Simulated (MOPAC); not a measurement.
# MNDO run of SiH2SF2 (SMILES F[SiH](F)S)

What is the vertical ionisation energy of SiH2SF2 at MNDO? 

Program for the calculation: MOPAC 23.2.5.

## (1) The molecule

SiH2SF2: 6 atoms, total charge 0, spin state singlet. As SMILES, `F[SiH](F)S`. Geometry: optimised at MNDO. This is one conformer, not always the lowest.

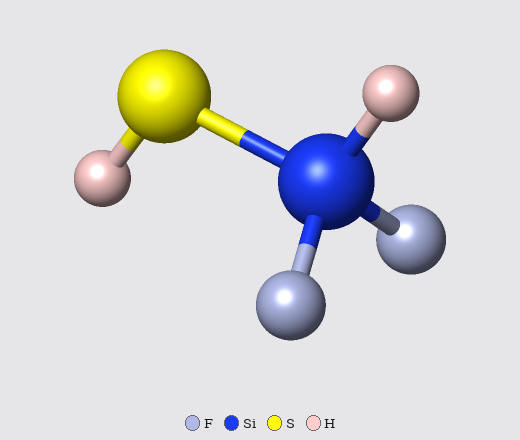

Viewed from a chosen angle; fluorine light blue, silicon blue, sulfur yellow, hydrogen pink.

## (2) Vibrational wavenumbers at MNDO

Contents of job.mop:

```
MNDO THERMO FORCE SINGLET AUX(PRECISION=6) T=10M THREADS=1
MNDO frequencies
F[SiH](F)S
F     -0.369012 +1    -1.513951 +1     0.670082 +1
Si     0.451794 +1    -0.294046 +1     0.061667 +1
F      0.510486 +1    -0.680035 +1    -1.480932 +1
S     -0.567550 +1     1.491222 +1     0.337164 +1
H      1.702865 +1    -0.171504 +1     0.620638 +1
H     -1.747546 +1     1.391571 +1    -0.182940 +1
```

On the command line:

```console
$ mopac job.mop
```

job.out:

```text
MOPAC v23.2.5
MNDO CALCULATION RESULTS
[...]
           Empirical Formula: H2 F2 Si S  =     6 atoms
      MOLECULAR POINT GROUP   :   Cs
[...]
 DIPOLE           X         Y         Z       TOTAL
 POINT-CHG.     1.122    -1.379    -1.214     2.153
 HYBRID        -1.154     1.418     0.386     1.869
 SUM           -0.033     0.039    -0.829     0.830
          GRADIENT NORM =   0.02363
[...]
          ZERO POINT ENERGY      16.178 KCAL/MOL
[...]
 FREQUENCY            97.86         S 4 -- H 6         +59.2% (101.4%)      0.0%
[...]
 FREQUENCY           220.58         Si2 -- S 4         +31.1% (134.6%)      0.0%
[...]
 FREQUENCY          1009.58         Si2 -- F 3         +37.9% ( 76.3%)     78.4%
[...]
 FREQUENCY          1041.20         F 1 -- Si2         +35.4% ( 77.9%)     84.2%
[...]
 FREQUENCY          2374.97         Si2 -- H 5         +99.4% (100.0%)    100.0%
[...]
 FREQUENCY          3045.73         S 4 -- H 6         +99.9% (100.0%)    100.0%
[...]
   TEMP. (K)   PARTITION FUNCTION   H.O.F.    ENTHALPY  HEAT CAPACITY ENTROPY
                                   KCAL/MOL   CAL/MOLE    CAL/K/MOL  CAL/K/MOL
 298.00  VIB.     0.8013D+01                  1632.0750    10.9556     9.6123
         ROT.     0.1123D+06                   888.2803     2.9808    26.0892
         INT.     0.8996D+06                  2520.3553    13.9364    35.7015
         TRA.     0.9691D+27                  1480.4672     4.9680    39.7205
         TOT.                     -189.396    4000.8224    18.9044    75.4220
 200.00  VIB.     0.3263D+01                   713.8468     7.6665     5.9195
         ROT.     0.6173D+05                   596.1613     2.9808    24.9006
[...]
           FORCE CONSTANT IN CARTESIAN COORDINATES (Millidynes/A)
    ATOM   CHEMICAL       X               Y               Z
   NUMBER   SYMBOL  FORCE CONSTANT  FORCE CONSTANT  FORCE CONSTANT
      1       F        7.085582        0.523804        0.372035
      2      Si        8.515139        8.437611        4.948638
      3       F        0.823908        6.785479        0.372035
      4       S        1.408071        2.010206        5.349282
      5       H        0.822371        1.039194        2.162937
      6       H        0.799002        1.205218        3.611524
[...]
 * JOB ENDED NORMALLY *
[...]
```

Run time: 0.1 s. Hardware: 1 thread of AMD EPYC 7R13 (Zen 3), shared host.

## (3) The doublet cation: a single-point energy at MNDO

Contents of run.mop:

```
MNDO DOUBLET CHARGE=1 DISP 1SCF AUX(PRECISION=9) THREADS=1


F     -0.369012 +1    -1.513951 +1     0.670082 +1
Si     0.451794 +1    -0.294046 +1     0.061667 +1
F      0.510486 +1    -0.680035 +1    -1.480932 +1
S     -0.567550 +1     1.491222 +1     0.337164 +1
H      1.702865 +1    -0.171504 +1     0.620638 +1
H     -1.747546 +1     1.391571 +1    -0.182940 +1
```

On the command line:

```console
$ mopac run.mop
```

run.out:

```text
MOPAC v23.2.5
MNDO CALCULATION RESULTS
[...]
           Empirical Formula: H2 F2 Si S  =     6 atoms
      MOLECULAR POINT GROUP   :   Cs
[...]
     SCF FIELD WAS ACHIEVED
[...]
                              SUM =         44.89161 KCAL/MOL = FINAL HEAT OF FORMATION
          TOTAL ENERGY            =      -1297.82186 EV
          ELECTRONIC ENERGY       =      -2787.64890 EV
          CORE-CORE REPULSION     =       1489.82703 EV
          COSMO AREA              =        110.85 SQUARE ANGSTROMS
          COSMO VOLUME            =         99.11 CUBIC ANGSTROMS
          IONIZATION POTENTIAL    =         18.228426 EV
          ALPHA SOMO LUMO (EV)    =        -18.581 -7.251
          BETA  SOMO LUMO (EV)    =        -18.228 -9.725
          NO. OF ALPHA ELECTRONS  =         13
          NO. OF BETA  ELECTRONS  =         12
          MOLECULAR WEIGHT        =        100.1581         POINT GROUP:  Cs
[...]
                             CARTESIAN COORDINATES
   1    F       -0.369012000    -1.513951000     0.670082000
   2   Si        0.451794000    -0.294046000     0.061667000
   3    F        0.510486000    -0.680035000    -1.480932000
   4    S       -0.567550000     1.491222000     0.337164000
   5    H        1.702865000    -0.171504000     0.620638000
   6    H       -1.747546000     1.391571000    -0.182940000
           Empirical Formula: H2 F2 Si S  =     6 atoms
      MOLECULAR POINT GROUP   :   Cs
[...]
              NET ATOMIC CHARGES AND DIPOLE CONTRIBUTIONS
  ATOM NO.   TYPE          CHARGE      No. of ELECS.   s-Pop       p-Pop
    1          F          -0.464116        7.4641     1.86789     5.59623
    2         Si           1.649258        2.3507     0.94207     1.40867
    3          F          -0.464110        7.4641     1.86789     5.59623
    4          S           0.344672        5.6553     1.86067     3.79465
    5          H          -0.156227        1.1562     1.15623
    6          H           0.090522        0.9095     0.90948
 DIPOLE           X         Y         Z       TOTAL
 POINT-CHG.     0.424     5.807     2.425     6.308
 HYBRID        -1.315    -0.930    -0.898     1.844
 SUM           -0.892     4.878     1.527     5.188
[...]
                    (S**2)  =    0.755807
[...]
 * JOB ENDED NORMALLY *
[...]
```

It took 0.06 s on 1 thread of AMD EPYC 7R13 (Zen 3), shared host.

## (4) Summary of results

At MNDO:

| quantity | value |
| --- | --- |
| run 2, MNDO: heat of formation | -189.4 kcal/mol |
| run 2, MNDO: lowest harmonic wavenumber | 98 cm⁻¹ |
| run 2, MNDO: highest harmonic wavenumber | 3046 cm⁻¹ |
| run 2, MNDO: zero-point energy | 67.7 kJ/mol |
| doublet cation: total energy | -47.69407 Eh |
| doublet cation: HOMO energy (over α and β) | -18.23 eV |
| doublet cation: LUMO energy (over α and β) | -9.72 eV |
| doublet cation: heat of formation | 44.9 kcal/mol |
| doublet cation: ⟨S²⟩ | 0.756 |
| vertical ionisation energy (to the doublet cation) | 10.160 eV |

**Reading.** Removing an electron at fixed nuclei costs 10.16 eV (234 kcal/mol). All 12 modes (run 2, MNDO) are real, so the shape is a minimum at this level.
